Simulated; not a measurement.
**From PBE to G0W0: MoS2/WS2 (heterobilayer)**

Wanted: the fundamental gap of MoS2/WS2 (heterobilayer) with a many-body correction, and what it costs.

Method: PBE, then G0W0 on it, plane waves, PAW.

## (1) Set-up

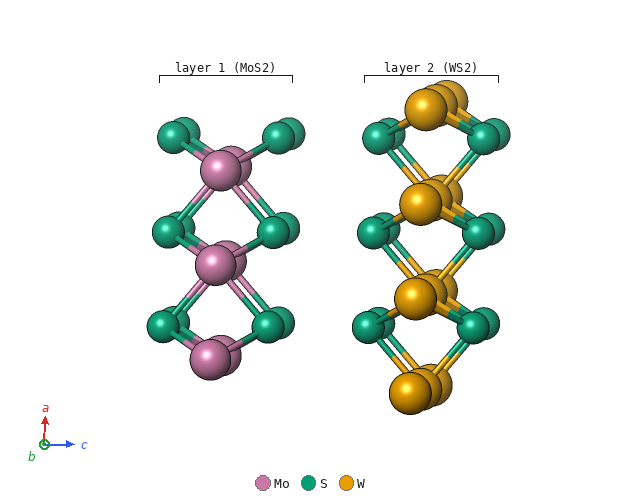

The starting structure, seen from the side, with the c axis across the page (molybdenum pink, sulfur teal, tungsten orange). 3×2×1 cells are drawn. Bonds to atoms that aren't drawn are left out. Some periodic images of atoms are drawn too.

The cell holds 6 atoms: 1 Mo, 4 S and 1 W. Its edges and angles: a = 3.185 Å, b = 3.185 Å, c = 45.800 Å, α = 90.0°, β = 90.0°, γ = 120.0°. Regions: layer 1 (MoS2), 3 atoms (1 Mo and 2 S); layer 2 (WS2), 3 atoms (1 W and 2 S). Vacuum lies along c.

The start is a generated structure, not a measured one. At the settings of the band run the largest force is still 0.11 eV/Å. Spin-orbit coupling is left out unless a step names it. The default PAW set here is soft_2. Its files were made with PBE. The Coulomb interaction is cut off across the vacuum.

## (2) Relaxation

A relaxation at this level of theory: leftover forces would pass straight into the levels.

This step: DFT, PBE with D3(BJ) dispersion, plane waves, PAW.

input.yaml reads:

```yaml
crystal:
  lattice:
    - [3.185, 0.0, 0.0]
    - [-1.5925, 2.7582909111, 0.0]
    - [0.0, 0.0, 45.8]
  atoms:
    - { symbol: Mo, position: [0.3333333333, 0.6666666667, 0.4329694323] }
    - { symbol: S, position: [0.6666666667, 0.3333333333, 0.4672489083] }
    - { symbol: S, position: [0.6666666667, 0.3333333333, 0.3986899563] }
    - { symbol: W, position: [0.0, 0.0, 0.5670305677] }
    - { symbol: S, position: [0.6666666667, 0.3333333333, 0.6013100437] }
    - { symbol: S, position: [0.6666666667, 0.3333333333, 0.5327510917] }
  periodic: [true, true, false]
kpoints:
  mp_grid: { grid: [9, 9, 1] }
hamiltonian:
  xc: pbe
  dispersion: d3bj
scf:
  occupations: { method: fermi_dirac, width: 0.02 }
relax:
  f_tol: 0.01
  max_steps: 100
  cell: {}
```

Command:

```console
> dft run input.yaml --threads 3 --pin off --max-ram 64512MiB --backend cuda --events-out ev --progress --plain --runs-dir out --devices 1 --max-vram 24GiB  # rebuilt from the run's record
```

Numbers of over 12 decimals in the logs are rounded to 6 here.

Output:

```text
GPUs: using 1 of 1 available (devices: 1).
Engine: dft, x86_64-unknown-linux-gnu
Pseudopotentials: kind: paw
Pseudopotential: Mo, paw, valence charge 14, recommended cutoff 420 eV (normal), Mo.paw
Pseudopotential: S, paw, valence charge 6, recommended cutoff 420 eV (normal), S.paw
Pseudopotential: W, paw, valence charge 14, recommended cutoff 420 eV (normal), W.paw
Functional definition: PBE
  parameter kappa = 0.804
  parameter beta = 0.066725
  exchange = pbe_x(kappa = kappa, mu = beta*pi^2/3)
  correlation = pbe_c(beta = beta)
device memory: the entry about to start is reckoned to put 2.7 GiB on a device that reports 44.0 GiB free (of which the cap on the GPU budget leaves the run 24.0 GiB)
GPU FFT provider: cuFFT
GPU libraries: cuBLAS 13.8.2, cuFFT 12.4.0, cuSOLVER 12.3.4
Crystal: 6 atoms, lattice volume = 402.360 Å³
Basis set: ecut = 420 eV, 7917 PW (Γ), exchange–correlation on 48×48×640 points (8 copies of the dense FFT grid, shifted against one another)
Bands: 32, of which v1, the nominal top of the filled ones, is band 26 counted from 1 (25 counted from 0)
Symmetry: 6 space group operations
Space group: P3m1 (ITA 156), of the structure as read, at distance tolerance 7.4e-5 Å
k-points: 12 of 81 (time reversal used)
Non-local potential: Mo, projectors of the file, l = 0: 3, l = 1: 2, l = 2: 2, l = 3: 1
Non-local potential: S, projectors of the file, l = 0: 2, l = 1: 2, l = 2: 2
Non-local potential: W, projectors of the file, l = 0: 3, l = 1: 2, l = 2: 2, l = 3: 1
PAW form: soft (Blöchl's): semilocal exchange-correlation on the pseudo side does not see the compensation charge
PAW one-centre angular grid: Mo, 590 points (default); XC on 64 Gauss nodes
PAW one-centre angular grid: S, 110 points (default); XC on 64 Gauss nodes
PAW one-centre angular grid: W, 590 points (default); XC on 64 Gauss nodes
Initial density: superposition of atomic densities (neutral atoms: chi_scale 0, normalization atom), corrected by the library's trained network
Initial wavefunctions: pseudopotential atomic-orbital guess
GPU buffer pool allocated for 184320 grid points (all kernels)
GPU transforms: local potential and band sums: pruned to the plane-wave sphere, on 24×24×320
Functional: x = pbe(κ = 0.804, μ = 0.219515), c = pbe(β = 0.066725)
SCF iter   1: F=—  HF=-18956.185591 eV  |F-HF|=—  |Δ(HF+E_count)|=         —  Δρ=2.83e-3  dr2=3.44e-2  ethr=1.77e-3  ⟨swp⟩=16.7  Hψ=3155  notcnv=0
preconditioner: auto → Resta (q_TF=auto, 1.940 Å⁻¹)  ε∞=2.9  [insulator: Δε(μ)=1.064 eV  Ē_g=7.980 eV  σ=0.020 eV  W_gap=1.00  n_scr=28 (ndim 8)  ℏωp=11.1 eV  f_vac=0.716  D(μ)=0.00/eV (n_scr^D=0)  ε∞_Penn≈2.9  vacuum switching on, ρ_ref=4.6e-3 e/Å³]
SCF iter   2: F=—  HF=-18956.194757 eV  |F-HF|=—  |Δ(HF+E_count)|=   9.17e-3  Δρ=1.71e-3  dr2=1.61e-2  ethr=6.61e-5  ⟨swp⟩=4.7  Hψ=1135  notcnv=0  defer=12
SCF iter   3: F=—  HF=-18956.195877 eV  |F-HF|=—  |Δ(HF+E_count)|=   1.12e-3  Δρ=1.04e-3  dr2=3.40e-3  ethr=3.10e-5  ⟨swp⟩=3.5  Hψ=735  notcnv=0  defer=12
SCF iter   4: F=—  HF=-18956.198340 eV  |F-HF|=—  |Δ(HF+E_count)|=   2.46e-3  Δρ=5.45e-4  dr2=3.74e-3  ethr=6.54e-6  ⟨swp⟩=3.3  Hψ=805  notcnv=0  defer=12
SCF iter   5: F=—  HF=-18956.198351 eV  |F-HF|=—  |Δ(HF+E_count)|=   1.11e-5  Δρ=1.55e-4  dr2=1.36e-4  ethr=6.54e-6  ⟨swp⟩=3.2  Hψ=680  notcnv=0  defer=12
SCF iter   6: F=—  HF=-18956.198350 eV  |F-HF|=—  |Δ(HF+E_count)|=   1.33e-6  Δρ=6.75e-5  dr2=6.81e-5  ethr=2.61e-7  ⟨swp⟩=3.2  Hψ=945  notcnv=0  defer=12
SCF iter   7: F=—  HF=-18956.198312 eV  |F-HF|=—  |Δ(HF+E_count)|=   3.78e-5  Δρ=3.58e-5  dr2=1.46e-5  ethr=1.31e-7  ⟨swp⟩=2.7  Hψ=599  notcnv=0  defer=12
SCF iter   8: F=—  HF=-18956.198311 eV  |F-HF|=—  |Δ(HF+E_count)|=   9.84e-7  Δρ=1.15e-5  dr2=8.01e-7  ethr=2.82e-8  ⟨swp⟩=3.0  Hψ=684  notcnv=0  defer=12
SCF iter   9: F=—  HF=-18956.198312 eV  |F-HF|=—  |Δ(HF+E_count)|=   5.96e-7  Δρ=9.19e-6  dr2=9.30e-7  ethr=1.54e-9  ⟨swp⟩=3.2  Hψ=850  notcnv=0  defer=12
SCF iter  10: F=-18956.198311 eV  HF=-18956.198312 eV  |F-HF|=6.81e-8  |Δ(HF+E_count)|=   1.05e-7  Δρ=2.06e-6  dr2=8.36e-8  ethr=1.92e-10  ⟨swp⟩=6.0  Hψ=2180  notcnv=0
SCF 1 converged in 10 iterations: F = -18956.198311 eV  dr2 = 8.36e-8
  greatest PAW one-centre occupation: 1.000 electrons in one spin orbital (limit 2), on the W atom at site 3 (counted from 0), in its partial waves of l = 0
relax step   1: F+E_penalty+E_count = -18956.19831149 eV  Δ(F+E_penalty+E_count) = +0.000e0 eV  max|allowed force component| = 7.202e-1 eV/Å  Δτ_max = 0.0000 Å  P = -3.908 N/m  Ω = 402.360 Å³  fix = [c, alpha, beta]  reactions: c -0.000 N/m  (10 SCF iters, dr2 threshold 1.00e-7 eV, accepted)
[...]
relax step   2: F+E_penalty+E_count = -18956.30452768 eV  Δ(F+E_penalty+E_count) = -1.062e-1 eV  max|allowed force component| = 2.384e-1 eV/Å  Δτ_max = 0.1946 Å  P = +0.456 N/m  Ω = 395.656 Å³  energy of the carried Pulay correction = +2.539e-4 eV  fix = [c, alpha, beta]  reactions: c +0.000 N/m  (10 SCF iters, dr2 threshold 6.00e-7 eV, accepted)
[...]
relax step   3: F+E_penalty+E_count = -18956.30572529 eV  Δ(F+E_penalty+E_count) = -1.198e-3 eV  max|allowed force component| = 3.675e-1 eV/Å  Δτ_max = 0.1195 Å  P = -0.632 N/m  Ω = 393.844 Å³  energy of the carried Pulay correction = +3.232e-4 eV  fix = [c, alpha, beta]  reactions: c -0.000 N/m  (10 SCF iters, dr2 threshold 6.00e-7 eV, accepted)
[...]
relax step   4: F+E_penalty+E_count = -18956.31351089 eV  Δ(F+E_penalty+E_count) = -7.786e-3 eV  max|allowed force component| = 1.017e-2 eV/Å  Δτ_max = 0.0309 Å  P = +0.044 N/m  Ω = 394.642 Å³  energy of the carried Pulay correction = +2.926e-4 eV  fix = [c, alpha, beta]  reactions: c +0.000 N/m  (8 SCF iters, dr2 threshold 6.00e-7 eV, accepted)
[...]
relax step   5: F+E_penalty+E_count = -18956.31354851 eV  Δ(F+E_penalty+E_count) = -3.763e-5 eV  max|allowed force component| = 1.222e-3 eV/Å  Δτ_max = 0.0052 Å  P = -0.002 N/m  Ω = 394.701 Å³  energy of the carried Pulay correction = +2.904e-4 eV  fix = [c, alpha, beta]  reactions: c -0.000 N/m  (10 SCF iters, dr2 threshold 6.47e-9 eV, accepted)
[...]
relax step   6: F+E_penalty+E_count = -18956.31326282 eV  Δ(F+E_penalty+E_count) = +2.857e-4 eV  max|allowed force component| = 1.271e-3 eV/Å  Δτ_max = 0.0000 Å  P = -0.002 N/m  Ω = 394.701 Å³  fix = [c, alpha, beta]  reactions: c -0.000 N/m  stress off target by 2.18e-3 N/m on what of the cell is left free  SCF on the basis re-selected at this cell (its energy is not comparable with the rows above)  (8 SCF iters)
basis re-selected at this cell: Δ(F+E_penalty+E_count) = +2.857e-4 eV, ΔP = -0.000 N/m vs the last step (what re-selecting the basis moved, of the pressure what is left beyond the Pulay correction that the steps carried, after the strain that the cell walked since its last selection, with what the two solves' SCF thresholds leave and, on support functions, any second-order correction that the steps lacked; it is no m [...]
SCF converged after 8 iterations
Free energy (F): -18956.313263 eV
Harris-Foulkes:  -18956.313263 eV  (|F-HF|=9.82e-11)
Internal energy: -18956.313263 eV  (E = F + TS)
E sigma→0 (E₀):  -18956.313263 eV
Fermi energy:    -4.864492 eV
--- Per-component energies (eV) ---
  E_band       = -1198.226958
  E_kinetic    = 1323.184955
  E_local      = -213831.224157  (includes V_loc(G=0)·N_el)
  E_nonlocal   = 256.528933
  E_hartree    = 106081.078574
  E_xc         = -840.954502
  E_vxc        = -820.386761  (∫ρ·V_xc dr)
  E_paw        = -14164.707266  (= ΣΔE_a)
  E_vpaw       = -288.486900  (= ΣTr[D̂ρ^β])
  E_aug_tail   = -0.000024  (compensation charges beyond the density's cutoff)
  E_ewald      = 102221.903529
  E_disp       = -2.123306  (pairwise vdW)
  E_smearing   = -0.000000  (= −TS)
  E_closure    = 0.000000  (closes the sum)
  Σ components = -18956.313263   (vs F -18956.313263, Δ=0.00e0)
--- Forces (eV/Å), atoms counted from 1 ---
  atom   1  Mo     0.00000000    -0.00000000    -0.00059099
  atom   2  S      0.00000000    -0.00000000     0.00127082
  atom   3  S      0.00000000    -0.00000000     0.00083934
  atom   4  W      0.00000000    -0.00000000     0.00055826
  atom   5  S      0.00000000     0.00000000    -0.00107761
  atom   6  S      0.00000000    -0.00000000    -0.00100012
  max |Σ_I F_I| component: 2.98e-7 eV/Å
--- 2D stress c σ (N/m, compression-positive) ---
       -0.002178       0.000000      -0.000000
        0.000000      -0.002178      -0.000000
       -0.000000      -0.000000      -0.000000
  P = ½ c Tr σ = -0.0022 N/m
--- Band table (eV; the first three rows and the last of 12) ---
[... rows of the band table ...]
--- Relaxed structure (5 steps of the walk, 5 accepted, 1 SCFs on fresh bases) ---
  F+E_penalty+E_count = -18956.31326282 eV   max|allowed force component| = 1.271e-3 eV/Å   (the final SCF, on the basis selected at the relaxed cell)
  cell:  # Å, volume = 394.7014 Å³
    - [3.154542, -1.1271783273795275e-18, 0]
    - [-1.577271, 2.731913, 0]
    - [0, 0, 45.8]
  atoms:
    - { symbol: Mo, position: [0.333333, 0.666667, 0.427539] }
    - { symbol: S, position: [0.666667, 0.333333, 0.461716] }
    - { symbol: S, position: [0.666667, 0.333333, 0.393323] }
    - { symbol: W, position: [9.571843703311029e-18, -8.635067969019559e-17, 0.572461] }
    - { symbol: S, position: [0.666667, 0.333333, 0.606910] }
    - { symbol: S, position: [0.666667, 0.333333, 0.538052] }
```

Run time: 12 s. Hardware: 1 × NVIDIA H100 80GB HBM3 (shared by 3 runs) with 3 threads of AMD EPYC 7R13 (Zen 3), shared host; peak memory 1.1 GiB.

Relaxation path:

| step | energy less that of the first step (eV) | largest force component (eV/Å) | volume (Å³) |
| --- | --- | --- | --- |
| 1 | 0.0000 | 0.7202 | 402.36 |
| 2 | -0.1062 | 0.2384 | 395.66 |
| 3 | -0.1074 | 0.3675 | 393.84 |
| 4 | -0.1152 | 0.0102 | 394.64 |
| 5 | -0.1152 | 0.0012 | 394.70 |
| 6* | -0.1150 | 0.0013 | 394.70 |

Relaxation steps marked * repeat the geometry before them on a plane-wave basis chosen anew for their cell, so energy and pressure can jump there.

The run keeps the 6 symmetry operations that it works with, so distortions that break them were not tested.

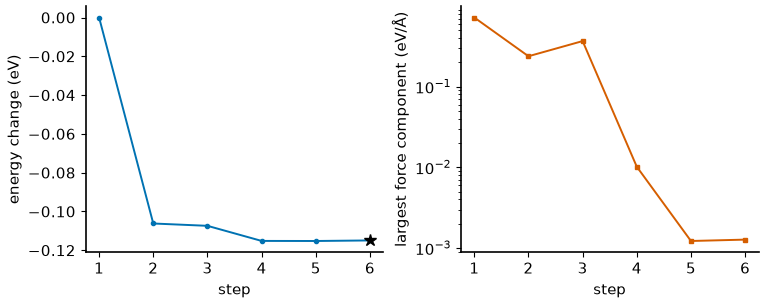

Energy and largest force along the relaxation. Stars mark steps on a basis chosen anew.

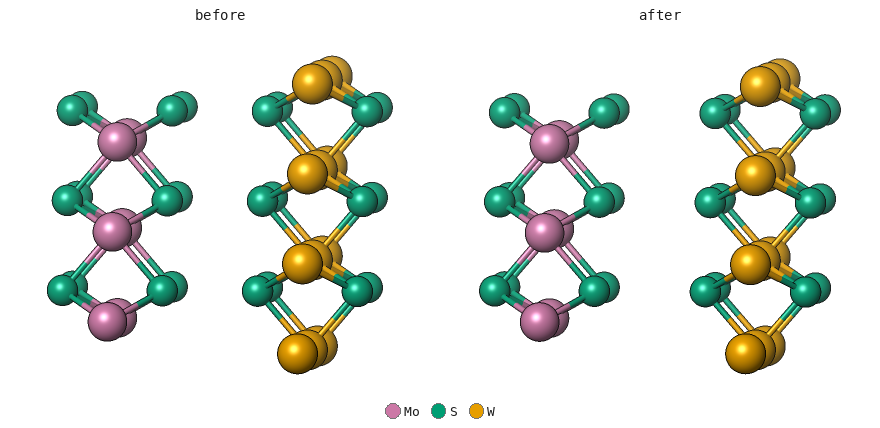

Before and after, at one scale. Bonds to atoms that aren't drawn are left out.

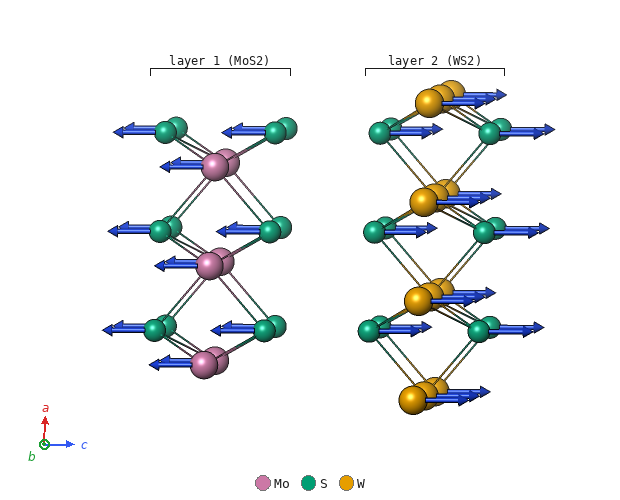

Displacements in the relaxation, exaggerated, measured against the changing cell; the longest in the cell stands for 0.26 Å. Bonds to atoms that aren't drawn are left out. 3×2×1 cells are drawn. Some periodic images of atoms are drawn too.

| cell as run | before | after | change |
| --- | --- | --- | --- |
| a (Å) | 3.185 | 3.155 | -1.0 % |
| b (Å) | 3.185 | 3.155 | -1.0 % |

The atoms that moved most (Å, along periodic axes as changes of fractional coordinates times the final cell, across vacuum about the mean position):

| atom | dx | dy | dz | length |
| --- | --- | --- | --- | --- |
| S5 | 0.000 | 0.000 | 0.256 | 0.256 |
| S2 | 0.000 | 0.000 | -0.253 | 0.253 |
| W4 | 0.000 | 0.000 | 0.249 | 0.249 |
| Mo1 | 0.000 | 0.000 | -0.249 | 0.249 |
| S3 | 0.000 | 0.000 | -0.246 | 0.246 |
| S6 | 0.000 | 0.000 | 0.243 | 0.243 |

The relaxed structure:

```cif
data_structure
_symmetry_space_group_name_H-M 'P 1'
_symmetry_Int_Tables_number 1
_cell_length_a 3.1545
_cell_length_b 3.1545
_cell_length_c 45.8000
_cell_angle_alpha 90.000
_cell_angle_beta 90.000
_cell_angle_gamma 120.000
_cell_volume 394.70
loop_
_atom_site_label
_atom_site_type_symbol
_atom_site_fract_x
_atom_site_fract_y
_atom_site_fract_z
_atom_site_occupancy
Mo1 Mo 0.33333 0.66667 0.42754 1
S2 S 0.66667 0.33333 0.46172 1
S3 S 0.66667 0.33333 0.39332 1
W4 W 0.00000 0.00000 0.57246 1
S5 S 0.66667 0.33333 0.60691 1
S6 S 0.66667 0.33333 0.53805 1
```

## (3) Bands along the symmetry lines

The cheap functional maps the bands first; the places of the edges decide which points the dearer methods must see.

This step: DFT, PBE, plane waves, PAW.

The cell differs from the one that the last finished run ended in (c 45.800 → 42.800 Å).

input.yaml reads:

```yaml
crystal:
  lattice:
    - [3.1545418407, 0.0, 0.0]
    - [-1.5772709203, 2.7319133713, 0.0]
    - [0.0, 0.0, 42.8]
  atoms:
    - { symbol: Mo, position: [0.3333333333, 0.6666666667, 0.4223355719] }
    - { symbol: S, position: [0.6666666667, 0.3333333333, 0.4589079125] }
    - { symbol: S, position: [0.6666666667, 0.3333333333, 0.3857211132] }
    - { symbol: W, position: [0.0, 0.0, 0.5774157734] }
    - { symbol: S, position: [0.6666666667, 0.3333333333, 0.6142788868] }
    - { symbol: S, position: [0.6666666667, 0.3333333333, 0.5405943044] }
  periodic: [true, true, false]
kpoints:
  mp_grid: { grid: [9, 9, 1] }
  band_path:
    path:
      - [0, 0, 0]
      - [0.5, 0, 0]
      - [0.3333333333333, 0.3333333333333, 0]
      - [0, 0, 0]
    npoints: 6
hamiltonian:
  xc: pbe
scf:
  occupations: { method: fermi_dirac, width: 0.02 }
  n_extra_bands: 6
output:
  eigenvalues: true
  forces: true
  stress: true
  write_density: true
  write_potential: true
  elf: true
  volumetric_format: npy
```

Output:

```text
[...]
GPUs: using 1 of 1 available (devices: 1).
[...]
GPU FFT provider: cuFFT
GPU libraries: cuBLAS 13.8.2, cuFFT 12.4.0, cuSOLVER 12.3.4
Crystal: 6 atoms, lattice volume = 368.848 Å³
Basis set: ecut = 420 eV, 7127 PW (Γ), exchange–correlation on 48×48×576 points (8 copies of the dense FFT grid, shifted against one another)
Bands: 32, of which v1, the nominal top of the filled ones, is band 26 counted from 1 (25 counted from 0)
Symmetry: 6 space group operations
[...]
k-points: 12 of 81 (time reversal used)
[...]
GPU buffer pool allocated for 165888 grid points (all kernels)
[...]
SCF iter   1: F=—  HF=-18954.179643 eV  |F-HF|=—  |Δ(HF+E_count)|=         —  Δρ=3.15e-3  dr2=6.08e-2  ethr=1.77e-3  ⟨swp⟩=17.3  Hψ=3172  notcnv=0
[...]
SCF iter  10: F=-18954.189957 eV  HF=-18954.189957 eV  |F-HF|=5.74e-9  |Δ(HF+E_count)|=   2.51e-8  Δρ=2.00e-6  dr2=2.61e-8  ethr=1.92e-10  ⟨swp⟩=21.2  Hψ=5191  notcnv=0
SCF 1 converged in 10 iterations: F = -18954.189957 eV  dr2 = 2.61e-8
[...]
NSCF: frozen V_eff on 19 k-points, pencils in batches of 32, up to order 144
SCF converged after 10 iterations
Free energy (F): -18954.189957 eV
[...]
Internal energy: -18954.189957 eV  (E = F + TS)
E sigma→0 (E₀):  -18954.189957 eV
Fermi energy:    -4.864632 eV
[...]
--- Forces (eV/Å), atoms counted from 1 ---
  atom   1  Mo    -0.00000000    -0.00000000    -0.05471308
  atom   2  S     -0.00000000    -0.00000000     0.00655897
  atom   3  S     -0.00000000    -0.00000000    -0.11270267
  atom   4  W     -0.00000000    -0.00000000     0.05762795
  atom   5  S      0.00000000     0.00000000     0.10859458
  atom   6  S      0.00000000     0.00000000    -0.00537680
  max |Σ_I F_I| component: 1.11e-5 eV/Å
--- 2D stress c σ (N/m, compression-positive) ---
        4.119453       0.000000       0.000000
        0.000000       4.119453       0.000000
        0.000000       0.000000       0.000000
  P = ½ c Tr σ = 4.1195 N/m
--- Band table (eV; the first three rows and the last of 12) ---
[... rows of the band table ...]
```

Elapsed: 4 s, on 1 × NVIDIA H100 80GB HBM3 (shared by 3 runs) with 3 threads; peak memory 1.1 GiB.

Numbers from this step:

| Item | Value |
| --- | --- |
| filled bands | 26 |
| gap | 1.429 eV |
| valence top at | Γ |
| conduction bottom at | K |
| least direct gap | 1.551 eV |
| cell height | 42.8 Å |
| thickness between outer atoms | 9.782 Å |
| ionisation potential (top face) | 5.563 eV |
| electron affinity (top face) | 4.134 eV |

The gap is indirect, with the least direct gap 0.12 eV higher.

The electronic bands at the labelled points (eV, zero at the top of the highest nominally filled band):

| point | band 23 | band 24 | band 25 | band 26 | band 27 | band 28 | band 29 | band 30 |
| --- | --- | --- | --- | --- | --- | --- | --- | --- |
| Γ | -1.68 | -1.68 | -0.54 | 0.00 | 2.49 | 2.49 | 2.72 | 2.72 |
| M | -1.33 | -1.25 | -1.13 | -0.91 | 2.00 | 2.49 | 2.85 | 3.23 |
| K | -2.75 | -2.34 | -0.34 | -0.12 | 1.43 | 1.82 | 2.68 | 3.14 |
| Γ | -1.68 | -1.68 | -0.54 | 0.00 | 2.49 | 2.49 | 2.72 | 2.72 |

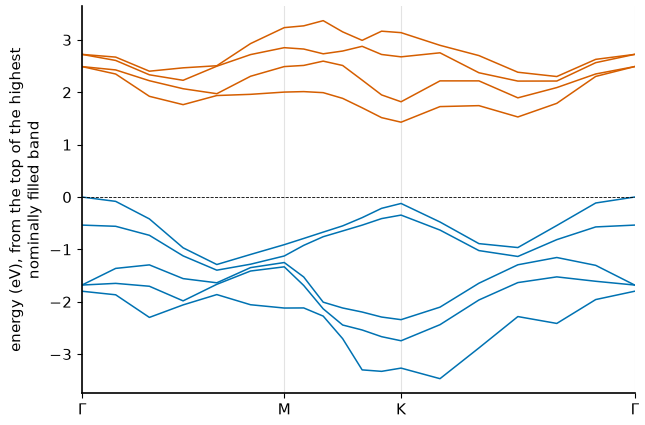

Electronic bands along the path; lines of filled and empty bands in two colours.

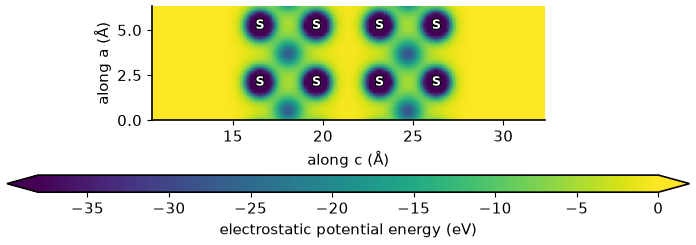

Electrostatic potential energy in the ca plane at fractional y = 0.333, with atoms of S within 0.2 Å of it. With pseudopotentials it is smooth inside the atoms' cores, unlike the true potential. The far vacuum is left out of the map.

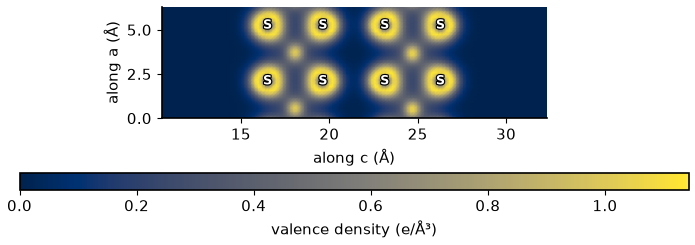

Valence density in the ca plane at fractional y = 0.333, with atoms of S within 0.2 Å of it. It is the smooth field of the valence electrons, not physical close to the nuclei. The far vacuum is left out of the map.

(Continued in part 2 of 2.)

[Paths, hosts, dates, memory and timing lines, banners, echoed tables and standing remarks are left out of the program output.]

[Logs are printed without paths, hosts, clocks, repeated set-up lines and the standing remarks that a program may print on its own settings, such as how far it seeks lower states.]

[Runs of the session that timed out or met a known fault of the program may be left out.]

[Cells called generated may have been cut or substituted from an entry of the Crystallography Open Database or the Materials Project.]

[Hosts, paths, dates, database ids (printed as entryN), source tags and the programs' standing remarks are cut or masked in the printed files.]
